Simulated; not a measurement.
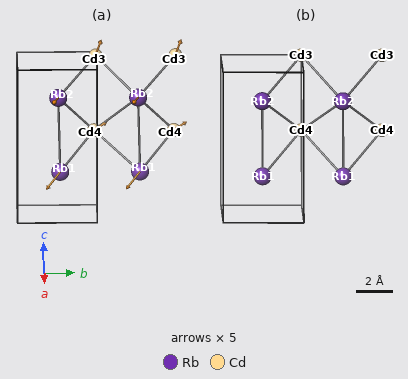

The structure of solid RbCd (a generated structure, set up in P1) (coarse preliminary run) before (left) and after (right) a relaxation, at one scale. The orange arrows give the displacements (the part carried along by the change of the cell is left out), 5 times their true length.

A ball-and-stick model of the cell of the calculation, repeated 1 × 2 × 1 with one cell outlined, seen from a free direction.

All numbers below come from an electronic-structure code, DFT PBE, scalar-relativistic, plane waves, PAW. (plane-wave cutoff 420 eV; k-point mesh 6 × 6 × 4; occupations gaussian; smearing width 0.2 eV; no spin polarisation; cell and atoms relaxed; force threshold 0.025 eV/Å; at most 60 steps)

**Summarise the run.**

The largest move relative to the cell is that of Rb1, 0.26 Å along [1 −3 −2]. By element the largest moves are Rb 0.26 Å, Cd 0.25 Å. The volume changes by +0.1 %, with a 4.622 → 4.652 Å (+0.7 %), b 4.550 → 4.593 Å (+1.0 %), c 8.924 → 8.786 Å (−1.5 %), α 90.3° → 90.4°, β 90.1° → 89.6°, γ 92.0° → 89.6°. Some distances before and after: Rb1–Cd3 4.488 → 3.938 Å, Rb2–Cd4 4.328 → 3.924 Å, Rb1–Cd4 3.555 → 3.893 Å, Rb1–Cd4 (another image) 3.594 → 3.928 Å. The space group, which depends on the tolerance, stays P1 (No. 1). After 2 accepted moves (3 points after the start) the energy has fallen by 39.1 meV per atom. Largest force component: 0.31 eV/Å at the start, 0.014 eV/Å at the end. Pressure: 0.45 GPa at the start and 0.07 GPa at the end. At 1 point the geometry stayed and the basis and grid were re-selected for the new cell (energy shift of less than 0.05 meV per atom at most each time). The run took 2.5 min on 1 thread of Arm Neoverse V2, with other jobs on the host, peak memory 0.61 GiB.
